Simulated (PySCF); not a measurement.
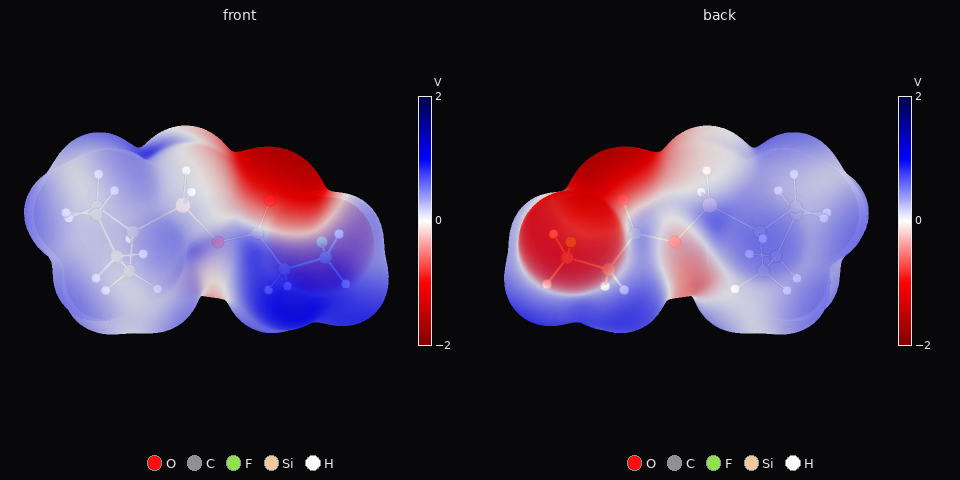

The picture shows: C$_{8}$H$_{15}$FO$_{2}$Si. The molecular electrostatic potential painted on the density surface at 0.001 e/bohr³, seen from the front and from behind; the colour scale runs from red (negative) to blue (positive).

Geometry: PBE0-D3(BJ)/def2-SVP.

Level of theory: PBE0/def2-SVPD, SCF density, gas phase (PySCF).

```xyz
27

O     2.4082    0.4181    1.7755
C     2.3322    0.2117    0.5906
C     3.4789   -0.2677   -0.2650
C     4.8247    0.1401    0.2785
F     4.9894    1.4951    0.1418
O     1.1954    0.3438   -0.0915
Si   -0.2499    0.7611    0.7552
C    -1.5571    0.7664   -0.5919
C    -2.9810    0.9287   -0.0357
C    -3.3922   -0.4900    0.3873
C    -2.5648   -1.4518   -0.4968
C    -1.6546   -0.5610   -1.3602
H     3.3437    0.0881   -1.2965
H     3.4101   -1.3690   -0.2973
H     4.8940   -0.1160    1.3481
H     5.6341   -0.3679   -0.2713
H    -0.4906   -0.2688    1.8047
H    -0.0958    2.1116    1.3623
H    -1.2857    1.6012   -1.2614
H    -3.6392    1.2894   -0.8443
H    -3.0661    1.6608    0.7844
H    -4.4760   -0.6465    0.2831
H    -3.1575   -0.6533    1.4505
H    -1.9653   -2.1304    0.1297
H    -3.2019   -2.0946   -1.1221
H    -2.1302   -0.3700   -2.3369
H    -0.6751   -1.0177   -1.5694
```

### Describe the electrostatic potential map.

The most negative region (about −1.5 V) lies over O1, the most positive (about +1.0 V) over H14. O1 is a likely acceptor of a hydrogen bond.

The TDDFT PBE0/def2-SVPD run behind this (27 atoms in its input) took 2.1 min of wall time on 2 threads of Intel Xeon Platinum 8488C, with a peak memory of 2.1 GiB. The host was shared, so the time is rough.
